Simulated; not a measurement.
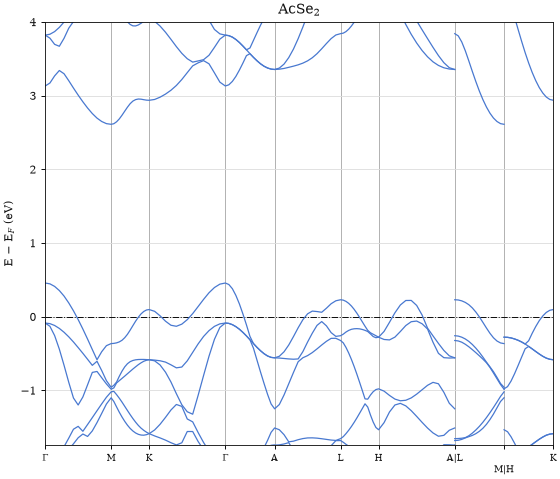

Band structure. Energies are counted from the Fermi level.

System: AcSe$_{2}$, space group P-3m1, 3 atoms in the cell, CdI2 type.

```
Ac Se
1.0
     4.75045    0.00000    0.00000
    -2.37522    4.11401    0.00000
     0.00000    0.00000    5.50202
Ac Se
1 2
Cartesian
  0.0000 0.0000 0.0000
  0.0000 2.7427 1.4563
  2.3752 1.3713 4.0457
```

Computed with an electronic-structure code: DFT PBE, scalar-relativistic, plane waves, PAW, no spin polarisation, 8×8×6 k mesh, 600 eV cutoff, Gaussian smearing of 0.05 eV.

### Is there a gap at the Fermi level?

A metal: 1 band crosses the Fermi level along this path.

### On which lines of the path do bands cross the Fermi level?

Bands cross the Fermi level on every line of the path.

The structure was built from a prototype or by substitution, so it need not be a known phase. Spin-orbit coupling is left out, which matters for Ac.

Timing: a run of the PBE single point behind this (3 atoms in its input) took 48 s on 2 threads of Arm Neoverse V2, with a peak memory of 0.99 GiB. The host was shared with other jobs. The program was a development build.
